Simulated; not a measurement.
Single-point calculation of CuRe₂

System: CuRe₂ (P6/mmm, 3 atoms in the cell).
Method: DFT PBE, scalar-relativistic, plane waves, PAW, no spin polarisation.

The structure was made by swapping elements on the sites of another compound; it need not be a known phase. It belongs to a series of runs on one base structure; here: TbCd2 type (P6/mmm, No. 191).

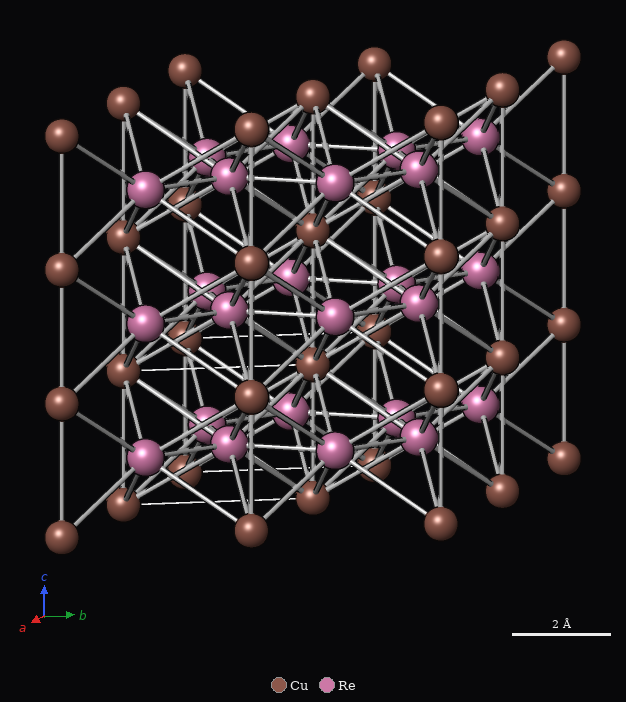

*The structure as given in the input (ball-and-stick view of the cell of the calculation, repeated 2 × 2 × 3, seen slightly off an axis).*

## Input file
```yaml
crystal:
  lattice:
    - [3.9802724129, 0.0, 0.0]
    - [-1.9901362065, 3.4470170236, 0.0]
    - [0.0, 0.0, 2.7995811229]
  atoms:
    - { symbol: Cu, position: [0.0, 0.0, 0.0] }
    - { symbol: Re, position: [0.3333333333, 0.6666666667, 0.5] }
    - { symbol: Re, position: [0.6666666667, 0.3333333333, 0.5] }
basis:
  ecutwfc: 420
kpoints:
  mp_grid: { grid: [6, 6, 6] }
hamiltonian:
  xc: pbe
scf:
  occupations: { method: gaussian, width: 0.1 }
  lower_state_search: "off"
output:
  forces: true
  stress: true
  eigenvalues: true
```

Machine: 1 thread of Intel Xeon (Granite Rapids), 192 GiB of memory available, shared host.

Launched with:
```bash
dft run input.yaml --threads 1 --pin off --max-ram 2560MiB --backend cpu --events-out ev --progress --plain --runs-dir out
```

## What the program printed
```
Engine: dft, x86_64-unknown-linux-gnu
Pseudopotentials: kind: paw
Pseudopotential: Cu, paw, valence charge 19, recommended cutoff 420 eV (normal), Cu.paw
Pseudopotential: Re, paw, valence charge 15, recommended cutoff 420 eV (normal), Re.paw
Functional definition: PBE
  parameter kappa = 0.804
  parameter beta = 0.06672455060314922
  exchange = pbe_x(kappa = kappa, mu = beta*pi^2/3)
  correlation = pbe_c(beta = beta)
Crystal: 3 atoms, lattice volume = 38.410 Å³
Basis set: ecut = 420 eV, 765 PW (Γ), exchange–correlation on 54×54×40 points (8 copies of the dense FFT grid, shifted against one another)
Bands: 30, of which v1, the nominal top of the filled ones, is band 25 counted from 1 (24 counted from 0)
Symmetry: 24 space group operations
Space group: P6/mmm (ITA 191), of the structure as read, at distance tolerance 3.4e-5 Å
k-points: 28 of 216
Non-local potential: Cu, projectors of the file, l = 0: 3, l = 1: 2, l = 2: 3, l = 3: 1
Non-local potential: Re, projectors of the file, l = 0: 3, l = 1: 2, l = 2: 2, l = 3: 1
PAW form: soft (Blöchl's): semilocal exchange-correlation on the pseudo side does not see the compensation charge
PAW one-centre angular grid: Cu, 590 points (default); XC on 64 Gauss nodes
PAW one-centre angular grid: Re, 590 points (default); XC on 64 Gauss nodes
Initial density: superposition of atomic densities (neutral atoms: chi_scale 0, normalization atom), corrected by the library's trained network
Initial wavefunctions: pseudopotential atomic-orbital guess
Functional: x = pbe(κ = 0.804, μ = 0.2195149727645171), c = pbe(β = 0.06672455060314922)
SCF iter   1: F=—  HF=-28358.244871 eV  |F-HF|=—  |Δ(HF+E_count)|=         —  Δρ=1.21e-2  dr2=2.83e-2  ethr=1.77e-3  ⟨swp⟩=5.1  Hψ=2966  notcnv=0
preconditioner: auto → none  [metal: Δε(μ)=0.029 eV  Ē_g=7.271 eV  σ=0.100 eV  W_gap=0.16  n_scr=8 (ndim 8)  ℏωp=30.0 eV  f_vac=0.000  D(μ)=5.04/eV (n_scr^D=82)  sad-step TF]
SCF iter   2: F=—  HF=-28358.242580 eV  |F-HF|=—  |Δ(HF+E_count)|=   2.29e-3  Δρ=4.91e-3  dr2=5.79e-3  ethr=5.78e-5  ⟨swp⟩=2.0  Hψ=1352  notcnv=0
SCF iter   3: F=—  HF=-28358.241691 eV  |F-HF|=—  |Δ(HF+E_count)|=   8.89e-4  Δρ=2.28e-3  dr2=1.02e-3  ethr=1.18e-5  ⟨swp⟩=2.2  Hψ=1204  notcnv=0
SCF iter   4: F=—  HF=-28358.241562 eV  |F-HF|=—  |Δ(HF+E_count)|=   1.30e-4  Δρ=1.69e-4  dr2=7.47e-6  ethr=2.08e-6  ⟨swp⟩=2.0  Hψ=1052  notcnv=0
SCF iter   5: F=—  HF=-28358.241548 eV  |F-HF|=—  |Δ(HF+E_count)|=   1.38e-5  Δρ=8.19e-5  dr2=1.23e-6  ethr=1.52e-8  ⟨swp⟩=2.0  Hψ=1300  notcnv=0
SCF iter   6: F=—  HF=-28358.241549 eV  |F-HF|=—  |Δ(HF+E_count)|=   9.10e-7  Δρ=2.55e-5  dr2=2.51e-7  ethr=2.52e-9  ⟨swp⟩=2.0  Hψ=1166  notcnv=0
SCF iter   7: F=-28358.241549 eV  HF=-28358.241549 eV  |F-HF|=8.58e-9  |Δ(HF+E_count)|=   7.35e-8  Δρ=6.99e-6  dr2=1.08e-8  ethr=2.04e-10  ⟨swp⟩=5.9  Hψ=3092  notcnv=0
SCF 1 converged in 7 iterations: F = -28358.241549 eV  dr2 = 1.08e-8
  greatest PAW one-centre occupation: 1.000 electrons in one spin orbital (limit 2), on the Cu atom at site 0 (counted from 0), in its partial waves of l = 0
```

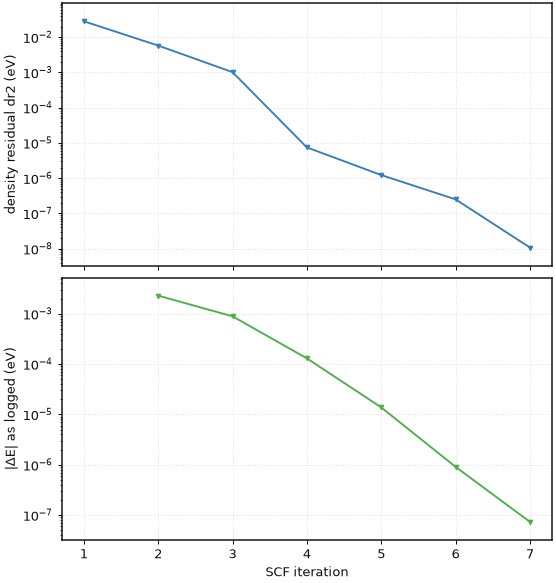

*Convergence of the self-consistent field: density residual dr2 and size of the energy change against the SCF iteration.*

The residual falls at every step.

```
SCF converged after 7 iterations
Free energy (F): -28358.241549 eV
Harris-Foulkes:  -28358.241549 eV  (|F-HF|=8.58e-9)
Internal energy: -28358.216502 eV  (E = F + TS)
E sigma→0 (E₀):  -28358.229025 eV
Entropy (-TS):   -0.025047 eV (-8.349 meV/atom)
Fermi energy:    24.257857 eV
--- Per-component energies (eV) ---
  E_band       = -380.848542
  E_kinetic    = 1403.715850
  E_local      = -5655.174330  (includes V_loc(G=0)·N_el)
  E_nonlocal   = 487.727942
  E_hartree    = 2425.093032
  E_xc         = -903.852967
  E_vxc        = -732.126690  (∫ρ·V_xc dr)
  E_paw        = -18979.830603  (= ΣΔE_a)
  E_vpaw       = -735.184866  (= ΣTr[D̂ρ^β])
  E_aug_tail   = 0.000237  (compensation charges beyond the density's cutoff)
  E_ewald      = -7135.895664
  E_smearing   = -0.025047  (= −TS)
  E_closure    = -0.000000  (closes the sum)
  Σ components = -28358.241549   (vs F -28358.241549, Δ=0.00e0)
--- Forces (eV/Å), atoms counted from 1 ---
  atom   1  Cu    -0.00000000     0.00000000     0.00000000
  atom   2  Re     0.00000000    -0.00000000     0.00000000
  atom   3  Re    -0.00000000     0.00000000     0.00000000
  max |Σ_I F_I| component: 3.70e-17 eV/Å
--- Stress (GPa, compression-positive) ---
       84.581851      -0.000000       0.000000
        0.000000      84.581851       0.000000
        0.000000       0.000000      19.715759
  P = ⅓ Tr σ = 62.9598 GPa (629.598 kbar)
--- Band table (eV; the first three rows and the last of 28) ---
  k-point 0: bands = ["-89.1047", "-55.7859", "-55.2843", "-46.5195", "-46.5195", "-46.3643", "-18.6789", "-18.6789", "-17.5631", "-17.0266", "-16.6580", "-16.6580", "13.7342", "17.8865", "20.2985", "20.2985", "20.6871", "20.6871", "20.7662", "20.7662", "21.2941", "21.7727", "22.8753", "22.8753", "22.9263", "22.9263", "27.3640", "27.3640", "30.9740", "32.2309"]
  k-point 1: bands = ["-89.1044", "-55.7776", "-55.2768", "-46.5191", "-46.5191", "-46.3689", "-18.6614", "-18.6614", "-17.7192", "-17.1549", "-16.6465", "-16.6465", "14.4453", "18.4081", "19.6257", "19.6257", "19.8949", "19.8949", "21.5684", "21.7101", "21.7101", "22.5221", "22.5221", "23.0383", "23.2153", "23.2153", "26.4793", "26.4793", "30.9150", "32.0411"]
  k-point 2: bands = ["-89.1038", "-55.7610", "-55.2618", "-46.5182", "-46.5182", "-46.3783", "-18.6263", "-18.6263", "-18.0217", "-17.4056", "-16.6232", "-16.6232", "16.0912", "18.4468", "18.4468", "19.3487", "19.3498", "19.3498", "22.2500", "22.4249", "22.4249", "22.6103", "22.6103", "23.3652", "23.3652", "25.1021", "25.1021", "26.4803", "28.8666", "31.9402"]
  k-point 27: bands = ["-89.1035", "-55.5072", "-55.5072", "-46.5179", "-46.5179", "-46.3834", "-18.8668", "-17.8518", "-17.8518", "-17.6243", "-17.6243", "-16.2903", "16.7118", "17.9709", "19.6652", "19.6652", "19.7024", "19.7024", "20.5435", "20.5435", "21.2404", "21.2404", "21.7268", "26.2001", "26.3933", "27.3073", "27.3073", "29.4859", "29.9651", "29.9651"]
```

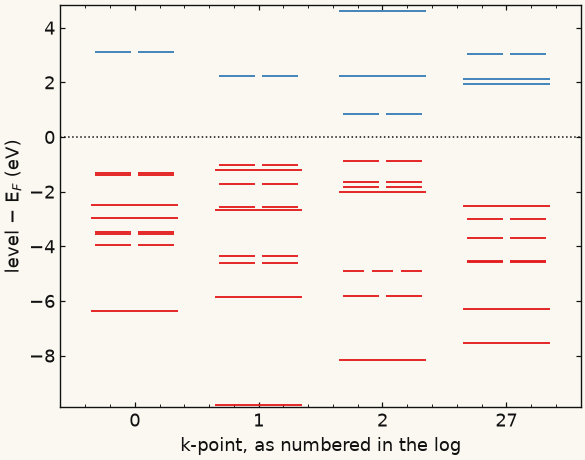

*Kohn–Sham levels near the Fermi level (dotted) at the few k-points that the log prints; levels within 0.02 eV of each other stand side by side.*

The system is metallic on the full mesh.

## Summary

- outcome: converged
- space group (tolerance 0.01 Å): P6/mmm (191)
- electrons treated: 49
- free energy: −28358.2415 eV
- Fermi energy: 24.258 eV
- gap on the k-point mesh: none (metallic)
- pressure: 62.96 GPa
- largest force (length of the vector): under 0.001 eV/Å
- wall time: 1 s
- peak memory: 0.37 GiB

Spin–orbit coupling is left out, which matters for Re.
